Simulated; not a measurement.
# Molecular dynamics of BN2H5ClF (part 4 of 5)

Continued. System: BN2H5ClF. Method: RHF/def2-SVP. It belongs to a series of runs on one base structure; here: dynamics from the highest image of the converged band.

Geometry of the input (Å):
```
B  0.0310  0.0661  0.1016
N  -0.0143  0.0537  1.6435
H  -0.8821  -0.3231  1.9944
H  0.7665  -0.4072  2.0832
N  1.2373  -0.1226  -0.5607
H  2.0888  0.2314  -0.1740
H  1.2309  -0.0750  -1.5609
F  -1.1435  -0.1038  -0.4598
Cl 0.0536  2.7411  0.7937
H  0.0131  1.1017  1.8103
```

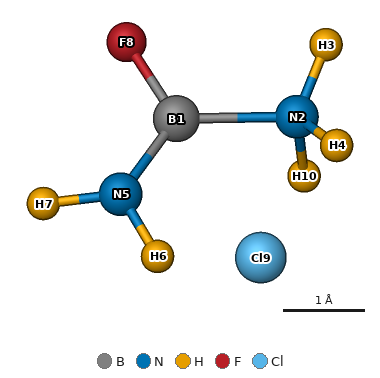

Figure 1. The geometry at step 116 of the log (ball-and-stick view, seen at a tilt; atoms are numbered from 1 in the order of the input).

## Trajectory as extended XYZ, continued
```
10
Properties=species:S:1:pos:R:3:forces:R:3 step=81 time_fs=40.5 energy=-18918.57468 temperature=73.4
B     0.0222   -0.0128    0.0924    0.1578  -0.1541  -0.1627
N    -0.0286    0.0748    1.6117    0.7869   0.5100   0.1965
H    -0.8562   -0.3027    2.0290   -0.3039  -0.1938   0.1068
H     0.8039   -0.2605    2.0850   -0.3530  -0.0493  -0.1568
N     1.2419   -0.1469   -0.5731   -1.1916  -0.2409   0.8223
H     2.0939    0.1838   -0.2010    0.5178   0.2471   0.3681
H     1.1980   -0.0381   -1.5468    0.0861   0.0182  -1.1992
F    -1.1555   -0.1724   -0.4795    0.4008   0.0259   0.1141
Cl    0.0668    2.7968    0.8270    0.0001  -0.0301   0.1323
H    -0.0303    1.1719    1.6985   -0.1012  -0.1331  -0.2214
10
Properties=species:S:1:pos:R:3:forces:R:3 step=84 time_fs=42.0 energy=-18918.55208 temperature=52.1
B     0.0228   -0.0163    0.0931    0.0941  -0.1564  -0.1142
N    -0.0306    0.0776    1.6121    1.1165   0.7673  -0.2266
H    -0.8526   -0.2924    2.0257   -0.6679  -0.3352   0.3437
H     0.8028   -0.2457    2.0806   -0.1841  -0.2175  -0.0097
N     1.2404   -0.1466   -0.5742   -1.5433  -0.4046   0.8607
H     2.0945    0.1643   -0.2102    0.8828   0.3797   0.5425
H     1.1875   -0.0319   -1.5426    0.0889   0.0405  -1.4531
F    -1.1547   -0.1764   -0.4819    0.4369   0.0374   0.1403
Cl    0.0673    2.7983    0.8290    0.0179  -0.0191   0.1353
H    -0.0138    1.1773    1.6896   -0.2417  -0.0920  -0.2190
10
Properties=species:S:1:pos:R:3:forces:R:3 step=86 time_fs=43.0 energy=-18918.57531 temperature=73.7
B     0.0233   -0.0188    0.0934    0.0105  -0.1519  -0.0747
N    -0.0310    0.0801    1.6122    0.7739   0.7051  -0.3345
H    -0.8576   -0.2894    2.0273   -0.4671  -0.2238   0.2667
H     0.7996   -0.2381    2.0774    0.0201  -0.3332   0.1326
N     1.2381   -0.1468   -0.5742   -1.0825  -0.1848   0.1643
H     2.1050    0.1556   -0.2100    0.4501   0.2313   0.3531
H     1.1815   -0.0273   -1.5568    0.1403  -0.0506  -0.6093
F    -1.1538   -0.1790   -0.4833    0.4364   0.0423   0.1538
Cl    0.0676    2.7992    0.8303    0.0263  -0.0028   0.1313
H    -0.0056    1.1798    1.6810   -0.3081  -0.0316  -0.1832
10
Properties=species:S:1:pos:R:3:forces:R:3 step=89 time_fs=44.5 energy=-18918.57321 temperature=71.9
B     0.0240   -0.0229    0.0937   -0.1384  -0.1450  -0.0159
N    -0.0307    0.0848    1.6119   -0.0498   0.3231  -0.2150
H    -0.8720   -0.2881    2.0337    0.2133   0.1099  -0.0620
H     0.7956   -0.2330    2.0752    0.2027  -0.4037   0.2605
N     1.2335   -0.1472   -0.5741    0.0456   0.2622  -0.9278
H     2.1264    0.1460   -0.2045   -0.5779  -0.0914  -0.0905
H     1.1753   -0.0217   -1.5859    0.2190  -0.2125   0.8588
F    -1.1521   -0.1829   -0.4854    0.4020   0.0459   0.1654
Cl    0.0680    2.8007    0.8324    0.0319   0.0301   0.1183
H     0.0012    1.1832    1.6650   -0.3483   0.0814  -0.0918
10
Properties=species:S:1:pos:R:3:forces:R:3 step=92 time_fs=46.0 energy=-18918.55186 temperature=51.9
B     0.0245   -0.0272    0.0940   -0.2443  -0.1484   0.0304
N    -0.0304    0.0899    1.6113   -0.3633  -0.1211   0.0110
H    -0.8823   -0.2847    2.0390    0.6538   0.3280  -0.2979
H     0.7954   -0.2363    2.0783    0.0465  -0.2758   0.1736
N     1.2288   -0.1472   -0.5754    0.6958   0.4210  -1.2385
H     2.1363    0.1348   -0.2006   -1.0690  -0.2236  -0.3031
H     1.1737   -0.0205   -1.5981    0.2254  -0.2649   1.3407
F    -1.1499   -0.1867   -0.4873    0.3375   0.0455   0.1648
Cl    0.0685    2.8022    0.8346    0.0278   0.0605   0.1035
H     0.0006    1.1883    1.6471   -0.3104   0.1789   0.0154
10
Properties=species:S:1:pos:R:3:forces:R:3 step=95 time_fs=47.5 energy=-18918.59000 temperature=88.0
B     0.0244   -0.0318    0.0944   -0.2562  -0.1616   0.0570
N    -0.0306    0.0948    1.6107    0.0459  -0.3374   0.0547
H    -0.8795   -0.2746    2.0383    0.4688   0.2603  -0.2408
H     0.7959   -0.2452    2.0850   -0.2650  -0.0293  -0.0297
N     1.2252   -0.1467   -0.5784    0.4101   0.1838  -0.6071
H     2.1248    0.1193   -0.2025   -0.6170  -0.0810  -0.1207
H     1.1768   -0.0248   -1.5835    0.1555  -0.1744   0.5362
F    -1.1473   -0.1905   -0.4890    0.2489   0.0415   0.1522
Cl    0.0691    2.8037    0.8368    0.0145   0.0780   0.0960
H    -0.0065    1.1971    1.6295   -0.2054   0.2199   0.1021
10
Properties=species:S:1:pos:R:3:forces:R:3 step=97 time_fs=48.5 energy=-18918.60218 temperature=99.5
B     0.0241   -0.0350    0.0947   -0.2192  -0.1687   0.0668
N    -0.0307    0.0978    1.6104    0.4986  -0.2862  -0.0977
H    -0.8717   -0.2647    2.0349    0.0463   0.0803  -0.0589
H     0.7935   -0.2519    2.0893   -0.3757   0.1139  -0.1236
N     1.2231   -0.1461   -0.5811   -0.1838  -0.1191   0.1629
H     2.1090    0.1077   -0.2055    0.0825   0.1144   0.1715
H     1.1808   -0.0298   -1.5662    0.0859  -0.0623  -0.4933
F    -1.1455   -0.1930   -0.4900    0.1749   0.0367   0.1382
Cl    0.0694    2.8048    0.8383    0.0010   0.0815   0.0985
H    -0.0139    1.2056    1.6188   -0.1106   0.2095   0.1357
10
Properties=species:S:1:pos:R:3:forces:R:3 step=100 time_fs=50.0 energy=-18918.57338 temperature=72.7
B     0.0233   -0.0402    0.0953   -0.1427  -0.1642   0.0835
N    -0.0302    0.1021    1.6096    0.8908  -0.0296  -0.4730
H    -0.8607   -0.2491    2.0294   -0.6098  -0.2017   0.2224
H     0.7835   -0.2597    2.0937   -0.2489   0.2028  -0.1051
N     1.2197   -0.1455   -0.5847   -0.9203  -0.4564   0.9395
H     2.0890    0.0930   -0.2060    0.9630   0.3420   0.5373
H     1.1882   -0.0382   -1.5518    0.0119   0.0489  -1.5740
F    -1.1425   -0.1967   -0.4915    0.0342   0.0254   0.1096
Cl    0.0699    2.8064    0.8406   -0.0242   0.0799   0.1156
H    -0.0266    1.2220    1.6053    0.0460   0.1529   0.1441
10
Properties=species:S:1:pos:R:3:forces:R:3 step=103 time_fs=51.5 energy=-18918.59629 temperature=94.1
B     0.0223   -0.0457    0.0960   -0.0846  -0.1377   0.1160
N    -0.0284    0.1062    1.6082    0.3971   0.1336  -0.6566
H    -0.8618   -0.2373    2.0281   -0.6390  -0.2227   0.1960
H     0.7685   -0.2634    2.0960    0.1375   0.1407   0.0724
N     1.2149   -0.1455   -0.5870   -0.4892  -0.3160   0.3886
H     2.0876    0.0850   -0.1959    0.6757   0.2562   0.3653
H     1.1960   -0.0460   -1.5679    0.0066  -0.0215  -0.8097
F    -1.1395   -0.2004   -0.4928   -0.1433   0.0087   0.0720
Cl    0.0704    2.8081    0.8430   -0.0515   0.0787   0.1462
H    -0.0384    1.2416    1.5949    0.1907   0.0799   0.1099
10
Properties=species:S:1:pos:R:3:forces:R:3 step=105 time_fs=52.5 energy=-18918.60890 temperature=106.0
B     0.0214   -0.0495    0.0967   -0.0529  -0.1122   0.1406
N    -0.0268    0.1091    1.6067   -0.2887   0.0963  -0.5617
H    -0.8702   -0.2321    2.0296   -0.2602  -0.0789  -0.0083
H     0.7596   -0.2641    2.0982    0.3669   0.0789   0.1856
N     1.2113   -0.1458   -0.5882    0.3185  -0.0705  -0.3101
H     2.0953    0.0830   -0.1845   -0.0140   0.0782   0.0074
H     1.2013   -0.0512   -1.5897    0.0046  -0.1058   0.2614
F    -1.1376   -0.2028   -0.4936   -0.2716  -0.0050   0.0439
Cl    0.0707    2.8092    0.8446   -0.0678   0.0795   0.1710
H    -0.0441    1.2558    1.5892    0.2653   0.0394   0.0701
10
Properties=species:S:1:pos:R:3:forces:R:3 step=108 time_fs=54.0 energy=-18918.57616 temperature=75.3
B     0.0201   -0.0554    0.0978    0.0212  -0.0741   0.1541
N    -0.0249    0.1135    1.6038   -1.0449  -0.1091  -0.2053
H    -0.8859   -0.2252    2.0311    0.3875   0.1575  -0.3243
H     0.7530   -0.2637    2.1048    0.3977   0.0835   0.1784
N     1.2064   -0.1463   -0.5904    1.3149   0.1748  -0.8910
H     2.1047    0.0808   -0.1683   -0.8424  -0.1291  -0.4505
H     1.2092   -0.0612   -1.6153   -0.0249  -0.1636   1.3302
F    -1.1350   -0.2065   -0.4948   -0.4521  -0.0278   0.0035
Cl    0.0712    2.8109    0.8472   -0.0848   0.0795   0.2103
H    -0.0479    1.2776    1.5819    0.3278   0.0083  -0.0054
10
Properties=species:S:1:pos:R:3:forces:R:3 step=111 time_fs=55.5 energy=-18918.58246 temperature=81.2
B     0.0188   -0.0614    0.0993    0.1540  -0.0457   0.1138
N    -0.0246    0.1177    1.6005   -0.9359  -0.3079   0.1218
H    -0.8941   -0.2152    2.0260    0.5825   0.2155  -0.3818
H     0.7542   -0.2612    2.1149    0.0705   0.2125  -0.0475
N     1.2035   -0.1465   -0.5939    1.3417   0.1253  -0.5627
H     2.0974    0.0762   -0.1611   -0.8011  -0.1258  -0.4983
H     1.2166   -0.0744   -1.6143   -0.0563  -0.1196   1.1212
F    -1.1329   -0.2102   -0.4960   -0.5906  -0.0510  -0.0257
Cl    0.0716    2.8127    0.8499   -0.0892   0.0732   0.2493
H    -0.0447    1.2997    1.5745    0.3244   0.0235  -0.0902
10
Properties=species:S:1:pos:R:3:forces:R:3 step=114 time_fs=57.0 energy=-18918.61399 temperature=110.9
B     0.0179   -0.0676    0.1010    0.3089  -0.0277   0.0323
N    -0.0256    0.1215    1.5974   -0.1813  -0.3052   0.1099
H    -0.8908   -0.2009    2.0133    0.1773   0.0596  -0.1242
H     0.7571   -0.2543    2.1240   -0.2519   0.3053  -0.2636
N     1.2025   -0.1466   -0.5981    0.4010  -0.1600   0.5145
H     2.0743    0.0692   -0.1639    0.0958   0.0769  -0.1072
H     1.2228   -0.0902   -1.5911   -0.0614  -0.0256  -0.2392
F    -1.1315   -0.2139   -0.4972   -0.6701  -0.0717  -0.0359
Cl    0.0719    2.8145    0.8527   -0.0798   0.0585   0.2872
H    -0.0346    1.3224    1.5651    0.2615   0.0899  -0.1739
10
Properties=species:S:1:pos:R:3:forces:R:3 step=116 time_fs=58.0 energy=-18918.60035 temperature=98.3
B     0.0176   -0.0717    0.1022    0.3795  -0.0192  -0.0172
N    -0.0265    0.1238    1.5955    0.3521  -0.1855  -0.1158
H    -0.8858   -0.1905    2.0029   -0.2673  -0.0966   0.1346
H     0.7564   -0.2462    2.1272   -0.3019   0.2761  -0.2909
N     1.2023   -0.1468   -0.6007   -0.3600  -0.3596   1.2188
H     2.0587    0.0652   -0.1676    0.8142   0.2398   0.2324
H     1.2262   -0.1012   -1.5765   -0.0544   0.0185  -1.2175
F    -1.1310   -0.2165   -0.4980   -0.6903  -0.0828  -0.0320
Cl    0.0721    2.8158    0.8547   -0.0665   0.0461   0.3120
H    -0.0246    1.3386    1.5568    0.1948   0.1632  -0.2244
10
Properties=species:S:1:pos:R:3:forces:R:3 step=119 time_fs=59.5 energy=-18918.60302 temperature=101.3
B     0.0177   -0.0779    0.1039    0.3769  -0.0125  -0.0347
N    -0.0273    0.1270    1.5923    0.5923  -0.0189  -0.5430
H    -0.8841   -0.1768    1.9903   -0.6522  -0.2145   0.3824
H     0.7504   -0.2294    2.1271   -0.0844   0.0905  -0.1205
N     1.2014   -0.1475   -0.6029   -0.6526  -0.4166   1.2443
H     2.0508    0.0637   -0.1687    1.1254   0.3020   0.3656
H     1.2303   -0.1173   -1.5769   -0.0626   0.0139  -1.3372
F    -1.1309   -0.2204   -0.4993   -0.6802  -0.0944  -0.0162
Cl    0.0724    2.8177    0.8579   -0.0385   0.0323   0.3462
H    -0.0064    1.3660    1.5403    0.0758   0.3181  -0.2870
10
Properties=species:S:1:pos:R:3:forces:R:3 step=122 time_fs=61.0 energy=-18918.65791 temperature=153.5
B     0.0186   -0.0842    0.1056    0.2418  -0.0195   0.0416
N    -0.0274    0.1301    1.5883   -0.0514  -0.1247  -0.7300
H    -0.8951   -0.1673    1.9853   -0.2874  -0.0727   0.2686
H     0.7429   -0.2108    2.1246    0.2663  -0.1442   0.1557
N     1.1998   -0.1489   -0.6032    0.3510  -0.1812   0.2014
H     2.0650    0.0681   -0.1629    0.2598   0.0799  -0.0925
H     1.2331   -0.1332   -1.6034   -0.1075  -0.0098   0.1141
F    -1.1315   -0.2244   -0.5006   -0.6288  -0.0992   0.0012
Cl    0.0726    2.8196    0.8612   -0.0041   0.0382   0.3699
H     0.0134    1.4003    1.5177   -0.0397   0.5332  -0.3300
10
Properties=species:S:1:pos:R:3:forces:R:3 step=124 time_fs=62.0 energy=-18918.66963 temperature=165.4
B     0.0195   -0.0884    0.1067    0.1141  -0.0352   0.1371
N    -0.0274    0.1320    1.5851   -0.5821  -0.3859  -0.6584
H    -0.9065   -0.1621    1.9854    0.1849   0.0865   0.0781
H     0.7405   -0.1997    2.1244    0.3638  -0.2267   0.2482
N     1.1988   -0.1500   -0.6032    1.1422  -0.0147  -0.4168
H     2.0790    0.0724   -0.1595   -0.4348  -0.0995  -0.4388
H     1.2337   -0.1438   -1.6219   -0.1354  -0.0033   1.0155
F    -1.1324   -0.2271   -0.5014   -0.5720  -0.0984   0.0089
Cl    0.0728    2.8209    0.8636    0.0203   0.0690   0.3709
H     0.0263    1.4294    1.4987   -0.1010   0.7081  -0.3447
10
Properties=species:S:1:pos:R:3:forces:R:3 step=127 time_fs=63.5 energy=-18918.71062 temperature=205.6
B     0.0210   -0.0947    0.1087   -0.0596  -0.0718   0.3226
N    -0.0282    0.1344    1.5794   -0.8123  -0.9660  -0.3803
H    -0.9191   -0.1523    1.9865    0.6702   0.2300  -0.1268
H     0.7430   -0.1871    2.1283    0.1435  -0.1682   0.1187
N     1.1990   -0.1516   -0.6038    1.6409   0.0920  -0.6889
H     2.0911    0.0767   -0.1626   -0.8886  -0.2292  -0.6289
H     1.2321   -0.1598   -1.6306   -0.1403   0.0201   1.3820
F    -1.1342   -0.2313   -0.5027   -0.4561  -0.0921   0.0090
Cl    0.0730    2.8228    0.8673    0.0562   0.2384   0.3111
H     0.0437    1.4861    1.4640   -0.1540   0.9467  -0.3186
10
Properties=species:S:1:pos:R:3:forces:R:3 step=130 time_fs=65.0 energy=-18918.83085 temperature=320.3
B     0.0224   -0.1012    0.1114   -0.1592  -0.1032   0.5253
N    -0.0302    0.1353    1.5731   -0.2762  -1.5316  -0.2043
H    -0.9183   -0.1380    1.9853    0.5430   0.1695  -0.0790
H     0.7483   -0.1779    2.1345   -0.2636  -0.0013  -0.1717
N     1.2015   -0.1531   -0.6053    1.0327   0.0047  -0.1112
H     2.0857    0.0765   -0.1785   -0.3914  -0.1231  -0.3261
H     1.2276   -0.1754   -1.6117   -0.1021   0.0130   0.4356
F    -1.1365   -0.2356   -0.5040   -0.3139  -0.0825  -0.0039
Cl    0.0733    2.8250    0.8712    0.0863   0.8615   0.0438
H     0.0579    1.5627    1.4228   -0.1557   0.7929  -0.1085
10
Properties=species:S:1:pos:R:3:forces:R:3 step=132 time_fs=66.0 energy=-18918.86877 temperature=355.7
B     0.0232   -0.1057    0.1137   -0.1875  -0.1055   0.6288
N    -0.0318    0.1346    1.5687    0.2613  -1.7442  -0.2733
H    -0.9111   -0.1263    1.9834    0.1457   0.0436   0.0847
H     0.7493   -0.1721    2.1370   -0.4126   0.0766  -0.2952
N     1.2042   -0.1541   -0.6064    0.1966  -0.1236   0.5487
H     2.0766    0.0747   -0.1934    0.3180   0.0485   0.0572
H     1.2233   -0.1856   -1.5925   -0.0743  -0.0236  -0.6312
F    -1.1382   -0.2386   -0.5049   -0.2094  -0.0771  -0.0118
Cl    0.0735    2.8267    0.8738    0.0979   1.8626  -0.3906
H     0.0655    1.6232    1.3938   -0.1357   0.0427   0.2826
10
Properties=species:S:1:pos:R:3:forces:R:3 step=135 time_fs=67.5 energy=-18918.74641 temperature=239.0
B     0.0240   -0.1125    0.1182   -0.2119  -0.0795   0.6106
N    -0.0338    0.1314    1.5617    0.7708  -1.7286  -0.5374
H    -0.8992   -0.1084    1.9828   -0.5121  -0.1310   0.3442
H     0.7436   -0.1619    2.1356   -0.2717   0.0670  -0.2360
N     1.2083   -0.1557   -0.6074   -0.8000  -0.2771   1.0410
H     2.0707    0.0734   -0.2137    1.1253   0.2533   0.4815
H     1.2156   -0.2015   -1.5774   -0.0602  -0.0797  -1.5542
F    -1.1410   -0.2430   -0.5062   -0.0391  -0.0743   0.0034
Cl    0.0739    2.8303    0.8775    0.0893   4.4111  -1.4886
H     0.0745    1.7098    1.3576   -0.0904  -2.3611   1.3355
10
Properties=species:S:1:pos:R:3:forces:R:3 step=138 time_fs=69.0 energy=-18918.69116 temperature=187.4
B     0.0244   -0.1195    0.1240   -0.2405  -0.0640   0.2408
N    -0.0347    0.1255    1.5539    0.3811  -1.5362  -0.5153
H    -0.8973   -0.0930    1.9891   -0.5853  -0.1278   0.3020
H     0.7326   -0.1505    2.1294    0.1990  -0.0721   0.0596
N     1.2113   -0.1578   -0.6069   -0.5364  -0.2397   0.3147
H     2.0868    0.0770   -0.2248    0.6724   0.1400   0.2939
H     1.2066   -0.2190   -1.5923   -0.0465  -0.0289  -0.6021
F    -1.1439   -0.2476   -0.5074    0.1477  -0.0770   0.0757
Cl    0.0743    2.8366    0.8803    0.0596   5.7073  -2.0503
H     0.0816    1.7470    1.3494   -0.0511  -3.7016   1.8810
10
Properties=species:S:1:pos:R:3:forces:R:3 step=141 time_fs=70.5 energy=-18918.87405 temperature=360.6
B     0.0243   -0.1266    0.1301   -0.2365  -0.0938  -0.5003
N    -0.0350    0.1172    1.5454   -0.5010  -1.3570   0.1712
H    -0.9069   -0.0801    2.0013   -0.0223  -0.0016  -0.0702
H     0.7257   -0.1407    2.1245    0.5383  -0.2005   0.2738
N     1.2135   -0.1602   -0.6059    0.3637  -0.1095  -0.5875
H     2.1162    0.0833   -0.2300   -0.4774  -0.1532  -0.1853
H     1.1966   -0.2369   -1.6195    0.0008   0.0994   0.8805
F    -1.1465   -0.2522   -0.5086    0.3416  -0.0839   0.1986
Cl    0.0748    2.8462    0.8819    0.0714   3.4569  -1.0694
H     0.0875    1.7110    1.3788   -0.0786  -1.5567   0.8886
10
Properties=species:S:1:pos:R:3:forces:R:3 step=143 time_fs=71.5 energy=-18918.91482 temperature=400.7
B     0.0240   -0.1315    0.1337   -0.1879  -0.1206  -1.1116
N    -0.0356    0.1105    1.5398   -0.7952  -1.1858   0.9260
H    -0.9144   -0.0717    2.0091    0.3602   0.0493  -0.3179
H     0.7271   -0.1364    2.1241    0.4713  -0.2146   0.2087
N     1.2152   -0.1620   -0.6057    0.6699  -0.0703  -0.7792
H     2.1318    0.0861   -0.2349   -0.9851  -0.2791  -0.3738
H     1.1899   -0.2479   -1.6291    0.0363   0.1619   1.3580
F    -1.1481   -0.2553   -0.5093    0.4622  -0.0921   0.2879
Cl    0.0751    2.8539    0.8826    0.0976   1.6280  -0.2465
H     0.0906    1.6648    1.4107   -0.1292   0.1234   0.0483
10
Properties=species:S:1:pos:R:3:forces:R:3 step=146 time_fs=73.0 energy=-18918.85470 temperature=343.9
B     0.0232   -0.1389    0.1372   -0.0475  -0.1295  -1.9222
N    -0.0375    0.0989    1.5328   -0.4705  -0.7989   2.0064
H    -0.9189   -0.0584    2.0149    0.5168   0.0034  -0.4405
H     0.7366   -0.1336    2.1266    0.0269  -0.1599  -0.1265
N     1.2186   -0.1646   -0.6062    0.3066  -0.1305  -0.3291
H     2.1376    0.0853   -0.2490   -0.9213  -0.2479  -0.3010
H     1.1806   -0.2614   -1.6201    0.0632   0.1571   0.9765
F    -1.1500   -0.2602   -0.5100    0.6013  -0.1101   0.3865
Cl    0.0757    2.8662    0.8835    0.1242  -0.0083   0.5178
H     0.0926    1.6002    1.4578   -0.1997   1.4245  -0.7678
10
Properties=species:S:1:pos:R:3:forces:R:3 step=149 time_fs=74.5 energy=-18918.77844 temperature=270.3
B     0.0223   -0.1467    0.1368    0.1095  -0.0812  -2.2496
N    -0.0400    0.0861    1.5288    0.3618  -0.3798   2.3349
H    -0.9132   -0.0452    2.0118    0.0983  -0.1481  -0.2015
H     0.7467   -0.1343    2.1265   -0.3617  -0.1232  -0.3758
N     1.2224   -0.1676   -0.6073   -0.8400  -0.2980   0.7070
H     2.1250    0.0796   -0.2689    0.0355   0.0225   0.1262
H     1.1725   -0.2718   -1.5917    0.0337   0.0263  -0.4320
F    -1.1513   -0.2651   -0.5103    0.6594  -0.1301   0.3973
Cl    0.0763    2.8785    0.8847    0.1243  -0.6893   0.8410
H     0.0905    1.5649    1.4891   -0.2208   1.8008  -1.1474
```

Timing: the run behind this (10 atoms in its input) took 3.6 min (wall time) on 2 threads of Arm Neoverse V1, with a peak memory of 0.19 GiB. The command was `dft run input.yaml --threads 2 --pin off --max-ram 3072MiB --backend cpu --events-out ev --progress --plain --runs-dir out`. The host was shared with other jobs. The program was a development build.
